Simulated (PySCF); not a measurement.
Run report: C$_{3}$H$_{8}$, geometry relaxation (part 1 of 2)

- system: C$_{3}$H$_{8}$, SMILES CCC
- method: HF/3-21G, RHF (PySCF 2.14.0)

The geometry comes from this level: PBE0-D4/def2-TZVP symmetrised. Figures and captions count atoms from 1; the log counts them from 0 in places.

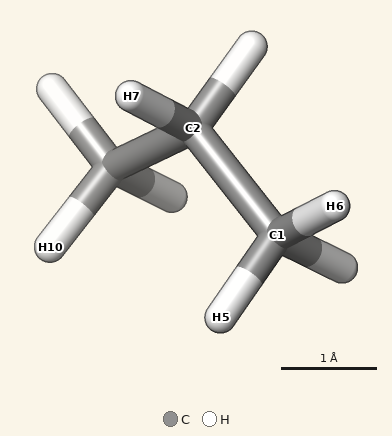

**Figure 1.** The input geometry (stick view, seen at a tilt; atoms are numbered from 1 in the order of the input). Bond lengths as drawn: C–C 1.52 Å and C–H 1.09 to 1.10 Å.

### Input (input.py)
```python
# CCC
import numpy
from pyscf import gto, symm
from pyscf.hessian import thermo
from pyscf.geomopt.geometric_solver import kernel as optimise

mol = gto.M(
    atom='geometry.xyz',
    max_memory=1860,
    verbose=3,
    charge=0,
    spin=0,
    basis='3-21g',
)

myscf = mol.RHF()
myscf.conv_tol = 1e-10
converged, mol_eq = optimise(myscf, maxsteps=80)
print('converged:', converged)
print(mol_eq.tostring())

myscf.reset(mol_eq)
mol = mol_eq
myscf.kernel()
e_tot = myscf.e_tot
print('E = %.10f Eh' % e_tot)
hess = myscf.Hessian().kernel()
modes = thermo.harmonic_analysis(mol, hess)
print('frequencies (1/cm)', numpy.round(modes['freq_wavenumber'], 1))
symm.geom.TOLERANCE = 1e-3  # for the symmetry number
th = thermo.thermo(myscf, modes['freq_au'], 298.15, 101325)
thermo.dump_thermo(mol, th)
```

### File geometry.xyz
```
11
C3H8
C     -0.824472     0.712339    -0.695565
C     -0.115957     0.173116     0.535529
C      0.932334    -0.873371     0.197406
H     -1.332010    -0.089503    -1.239612
H     -0.114354     1.177383    -1.385493
H     -1.573788     1.463153    -0.433863
H      0.355009     1.000130     1.077613
H     -0.852992    -0.256667     1.222320
H      1.430918    -1.249856     1.093709
H      1.700647    -0.460853    -0.462939
H      0.482994    -1.727742    -0.317057
```

Hardware: 1 thread of Arm Neoverse N1, 24 GiB of memory available, shared host.

Launched with:
```bash
OMP_NUM_THREADS=1 python input.py
```

### Output
```
#|     Arguments passed to driver run_optimizer():      |#
customengine              <pyscf.geomopt.geometric_solver.PySCFEngine object>
maxiter                   80
----------------------------------------------------------
Custom engine selected.
Bonds will be generated from interatomic distances less than 1.20 times sum of covalent radii
33 internal coordinates being used (instead of 33 Cartesians)
Internal coordinate system (atoms numbered from 1):
Distance 1-2
Distance 1-4
Distance 1-5
Distance 1-6
Distance 2-3
Distance 2-7
Distance 2-8
Distance 3-9
Distance 3-10
Distance 3-11
Angle 2-1-4
Angle 2-1-5
Angle 2-1-6
Angle 4-1-5
Angle 4-1-6
Angle 5-1-6
Angle 1-2-3
Angle 1-2-7
Angle 1-2-8
Angle 3-2-7
Angle 3-2-8
Angle 7-2-8
Angle 2-3-9
Angle 2-3-10
Angle 2-3-11
Angle 9-3-10
Angle 9-3-11
Angle 10-3-11
Dihedral 4-1-2-3
Dihedral 4-1-2-7
Dihedral 4-1-2-8
Dihedral 5-1-2-3
Dihedral 5-1-2-7
Dihedral 5-1-2-8
Dihedral 6-1-2-3
Dihedral 6-1-2-7
Dihedral 6-1-2-8
Dihedral 1-2-3-9
Dihedral 1-2-3-10
Dihedral 1-2-3-11
Dihedral 7-2-3-9
Dihedral 7-2-3-10
Dihedral 7-2-3-11
Dihedral 8-2-3-9
Dihedral 8-2-3-10
Dihedral 8-2-3-11
Translation-X 1-11
Translation-Y 1-11
Translation-Z 1-11
Rotation-A 1-11
Rotation-B 1-11
Rotation-C 1-11
<class 'geometric.internal.Distance'> : 10
<class 'geometric.internal.Angle'> : 18
<class 'geometric.internal.Dihedral'> : 18
<class 'geometric.internal.TranslationX'> : 1
<class 'geometric.internal.TranslationY'> : 1
<class 'geometric.internal.TranslationZ'> : 1
<class 'geometric.internal.RotationA'> : 1
<class 'geometric.internal.RotationB'> : 1
<class 'geometric.internal.RotationC'> : 1
> ===== Optimization Info: ====
> Job type: Energy minimization
> Maximum number of optimization cycles: 80
> Initial / maximum trust radius (Angstrom): 0.100 / 0.300
> Convergence Criteria:
> Will converge when all 5 criteria are reached:
>  |Delta-E| < 1.00e-06
>  RMS-Grad  < 3.00e-04
>  Max-Grad  < 4.50e-04
>  RMS-Disp  < 1.20e-03
>  Max-Disp  < 1.80e-03
> === End Optimization Info ===

Geometry optimization cycle 1
Cartesian coordinates (Angstrom)
 Atom        New coordinates             dX        dY        dZ
   C  -0.824472   0.712339  -0.695565    0.000000  0.000000  0.000000
   C  -0.115957   0.173116   0.535529    0.000000  0.000000  0.000000
   C   0.932334  -0.873371   0.197406    0.000000  0.000000  0.000000
   H  -1.332010  -0.089503  -1.239612    0.000000  0.000000  0.000000
   H  -0.114354   1.177383  -1.385493    0.000000  0.000000  0.000000
   H  -1.573788   1.463153  -0.433863    0.000000  0.000000  0.000000
   H   0.355009   1.000130   1.077613    0.000000  0.000000 -0.000000
   H  -0.852992  -0.256667   1.222320    0.000000  0.000000  0.000000
   H   1.430918  -1.249856   1.093709   -0.000000  0.000000  0.000000
   H   1.700647  -0.460853  -0.462939    0.000000  0.000000  0.000000
   H   0.482994  -1.727742  -0.317057   -0.000000  0.000000  0.000000

WARN: Mole.unit (angstrom) is changed to Bohr

converged SCF energy = -117.612417344228
--------------- RHF_Scanner gradients ---------------
         x                y                z
0 C     0.0074934572    -0.0054706444     0.0155478696
1 C     0.0043807014    -0.0065421558    -0.0202509933
2 C    -0.0120636701     0.0122934956     0.0055674767
3 H    -0.0026395463    -0.0036930935    -0.0033664646
4 H     0.0031298101     0.0023692451    -0.0040498933
5 H    -0.0038620550     0.0038415470     0.0006635080
6 H     0.0021367139     0.0044636745     0.0037299359
7 H    -0.0039074314    -0.0018195389     0.0044521888
8 H     0.0028313774    -0.0023031755     0.0040987823
9 H     0.0041395729     0.0014534876    -0.0035619682
10 H    -0.0016389300    -0.0045928417    -0.0028304420
----------------------------------------------
cycle 1: E = -117.612417344  dE = -117.612  norm(grad) = 0.0373106
Step    0 : Gradient = 1.125e-02/2.173e-02 (rms/max) Energy = -117.6124173442
Hessian Eigenvalues: 2.30000e-02 2.30000e-02 5.00000e-02 ... 3.43704e-01 3.45185e-01 3.45186e-01

Geometry optimization cycle 2
Cartesian coordinates (Angstrom)
 Atom        New coordinates             dX        dY        dZ
   C  -0.830706   0.717494  -0.703396   -0.006234  0.005155 -0.007831
   C  -0.118304   0.176621   0.546383   -0.002347  0.003505  0.010854
   C   0.940378  -0.881229   0.196874    0.008044 -0.007858 -0.000532
   H  -1.331730  -0.082617  -1.238672    0.000280  0.006886  0.000940
   H  -0.120900   1.176888  -1.383764   -0.006546 -0.000495  0.001729
   H  -1.574494   1.462486  -0.444032   -0.000706 -0.000667 -0.010169
   H   0.351044   0.997276   1.080383   -0.003965 -0.002854  0.002770
   H  -0.850044  -0.252295   1.224251    0.002948  0.004372  0.001931
   H   1.435471  -1.254930   1.086107    0.004553 -0.005074 -0.007602
   H   1.699199  -0.465995  -0.458485   -0.001448 -0.005142  0.004454
   H   0.488414  -1.725569  -0.313601    0.005420  0.002173  0.003456
converged SCF energy = -117.613243418923
--------------- RHF_Scanner gradients ---------------
         x                y                z
0 C     0.0009190612    -0.0005477296     0.0031441890
1 C     0.0008619936    -0.0012873350    -0.0039845759
2 C    -0.0019591799     0.0021013383     0.0016639477
3 H    -0.0001750150     0.0005329386    -0.0005846484
4 H    -0.0005975451     0.0000960330    -0.0005387998
5 H     0.0000482516    -0.0001274934    -0.0007738080
6 H    -0.0005346315    -0.0000302735     0.0009980087
7 H     0.0001196850     0.0006498805     0.0009198504
8 H     0.0002620140    -0.0003358123    -0.0006599246
9 H     0.0003157956    -0.0007430216    -0.0000658009
10 H     0.0007395705    -0.0003085251    -0.0001184383
----------------------------------------------
cycle 2: E = -117.613243419  dE = -0.000826075  norm(grad) = 0.00683781
Step    1 : Displace = 8.789e-03/1.164e-02 (rms/max) Trust = 1.000e-01 (=) Grad = 2.062e-03/4.275e-03 (rms/max) E (change) = -117.6132434189 (-8.261e-04) Quality = 1.097
Hessian Eigenvalues: 2.30000e-02 2.30000e-02 5.00000e-02 ... 3.44166e-01 3.45186e-01 3.71075e-01

Geometry optimization cycle 3
Cartesian coordinates (Angstrom)
 Atom        New coordinates             dX        dY        dZ
   C  -0.829760   0.716416  -0.705107    0.000945 -0.001078 -0.001711
   C  -0.119251   0.178035   0.550759   -0.000947  0.001414  0.004376
   C   0.940284  -0.881423   0.194652   -0.000094 -0.000194 -0.002222
   H  -1.327241  -0.088896  -1.234899    0.004489 -0.006279  0.003774
   H  -0.114012   1.173075  -1.380285    0.006888 -0.003812  0.003479
   H  -1.573295   1.461247  -0.444464    0.001199 -0.001239 -0.000432
   H   0.353084   0.999056   1.079560    0.002040  0.001781 -0.000823
   H  -0.851826  -0.254460   1.223877   -0.001783 -0.002165 -0.000375
   H   1.434684  -1.254305   1.084641   -0.000787  0.000625 -0.001466
   H   1.694420  -0.459283  -0.460918   -0.004779  0.006712 -0.002433
   H   0.481242  -1.721333  -0.315769   -0.007171  0.004236 -0.002167
converged SCF energy = -117.613299287927
--------------- RHF_Scanner gradients ---------------
         x                y                z
0 C     0.0000442448    -0.0000404238     0.0000183398
1 C     0.0001035691    -0.0001546864    -0.0004788850
2 C    -0.0000423625     0.0000378197    -0.0000258963
3 H     0.0000877613     0.0000979127     0.0000797661
4 H    -0.0000820243    -0.0000817935     0.0000990476
5 H     0.0001630557    -0.0001486202     0.0000795377
6 H    -0.0002307636    -0.0001907718     0.0001127887
7 H     0.0001927453     0.0002475277     0.0000627893
8 H    -0.0001616798     0.0001465680    -0.0000861716
9 H    -0.0001225631    -0.0000460499     0.0000807898
10 H     0.0000480172     0.0001325176     0.0000578938
----------------------------------------------
cycle 3: E = -117.613299288  dE = -5.5869e-05  norm(grad) = 0.000824837
Step    2 : Displace = 5.642e-03/8.607e-03 (rms/max) Trust = 1.414e-01 (+) Grad = 2.487e-04/5.138e-04 (rms/max) E (change) = -117.6132992879 (-5.587e-05) Quality = 1.055
Hessian Eigenvalues: 2.30000e-02 2.30000e-02 5.00000e-02 ... 3.44353e-01 3.45186e-01 3.69041e-01

Geometry optimization cycle 4
Cartesian coordinates (Angstrom)
 Atom        New coordinates             dX        dY        dZ
   C  -0.830137   0.716778  -0.705119   -0.000376  0.000363 -0.000012
   C  -0.119457   0.178343   0.551709   -0.000206  0.000307  0.000950
   C   0.940590  -0.881680   0.194989    0.000306 -0.000257  0.000337
   H  -1.327360  -0.089027  -1.234811   -0.000119 -0.000131  0.000087
   H  -0.113883   1.173228  -1.380219    0.000129  0.000152  0.000066
   H  -1.574203   1.461960  -0.445803   -0.000907  0.000713 -0.001339
   H   0.353802   0.999806   1.079494    0.000719  0.000750 -0.000067
   H  -0.852552  -0.255198   1.223978   -0.000726 -0.000738  0.000101
   H   1.435935  -1.255531   1.084395    0.001251 -0.001226 -0.000245
   H   1.694512  -0.459113  -0.460882    0.000092  0.000170  0.000036
   H   0.481081  -1.721436  -0.315683   -0.000162 -0.000103  0.000086
converged SCF energy = -117.613301046451
--------------- RHF_Scanner gradients ---------------
         x                y                z
0 C    -0.0000703487     0.0000624841    -0.0000561377
1 C     0.0000200500    -0.0000299434    -0.0000927075
2 C     0.0000781555    -0.0000741415     0.0000201789
3 H     0.0000043237    -0.0000051530     0.0000197855
4 H     0.0000073358    -0.0000030008     0.0000195647
5 H    -0.0000193198     0.0000170586    -0.0000122292
6 H     0.0000069376     0.0000277873     0.0000349304
7 H    -0.0000228781    -0.0000039910     0.0000387385
8 H     0.0000202788    -0.0000184769     0.0000078324
9 H    -0.0000107974     0.0000148094     0.0000100585
10 H    -0.0000137375     0.0000125672     0.0000099856
----------------------------------------------
cycle 4: E = -117.613301046  dE = -1.75852e-06  norm(grad) = 0.000203431
Step    3 : Displace = 9.615e-04/1.768e-03 (rms/max) Trust = 2.000e-01 (+) Grad = 6.134e-05/1.096e-04 (rms/max) E (change) = -117.6133010465 (-1.759e-06) Quality = 0.927
Hessian Eigenvalues: 2.29994e-02 2.30000e-02 4.75812e-02 ... 3.45186e-01 3.50310e-01 3.78104e-01

Geometry optimization cycle 5
Cartesian coordinates (Angstrom)
 Atom        New coordinates             dX        dY        dZ
   C  -0.829943   0.716605  -0.705021    0.000193 -0.000173  0.000099
   C  -0.119499   0.178405   0.551903   -0.000042  0.000063  0.000194
   C   0.940397  -0.881506   0.194892   -0.000194  0.000174 -0.000097
   H  -1.327163  -0.089171  -1.234797    0.000197 -0.000144  0.000015
   H  -0.113729   1.173056  -1.380191    0.000154 -0.000172  0.000028
   H  -1.574009   1.461772  -0.445761    0.000194 -0.000188  0.000042
   H   0.353810   0.999853   1.079564    0.000008  0.000047  0.000070
   H  -0.852592  -0.255198   1.224054   -0.000040 -0.000000  0.000076
   H   1.435764  -1.255377   1.084248   -0.000171  0.000154 -0.000147
   H   1.694343  -0.459011  -0.461026   -0.000169  0.000102 -0.000144
   H   0.480950  -1.721298  -0.315817   -0.000131  0.000137 -0.000134
converged SCF energy = -117.613301116966
--------------- RHF_Scanner gradients ---------------
         x                y                z
0 C     0.0000000004    -0.0000018873    -0.0000168829
1 C    -0.0000033183     0.0000049558     0.0000153047
2 C     0.0000065852    -0.0000079417    -0.0000135010
3 H    -0.0000029475    -0.0000016717    -0.0000036702
4 H     0.0000010780     0.0000019699    -0.0000043487
5 H     0.0000046129    -0.0000033732     0.0000066693
6 H     0.0000024346     0.0000083868     0.0000094389
7 H    -0.0000068069    -0.0000018680     0.0000107459
8 H    -0.0000063331     0.0000059492     0.0000012858
9 H     0.0000042897    -0.0000003338    -0.0000025411
10 H     0.0000004050    -0.0000041860    -0.0000025008
----------------------------------------------
cycle 5: E = -117.613301117  dE = -7.05158e-08  norm(grad) = 3.78137e-05
```

Time and hardware: the PySCF run behind this (11 atoms in its input) took 11 s (wall time) on one thread of Arm Neoverse N1. The machine was shared with other jobs, which can slow a run.
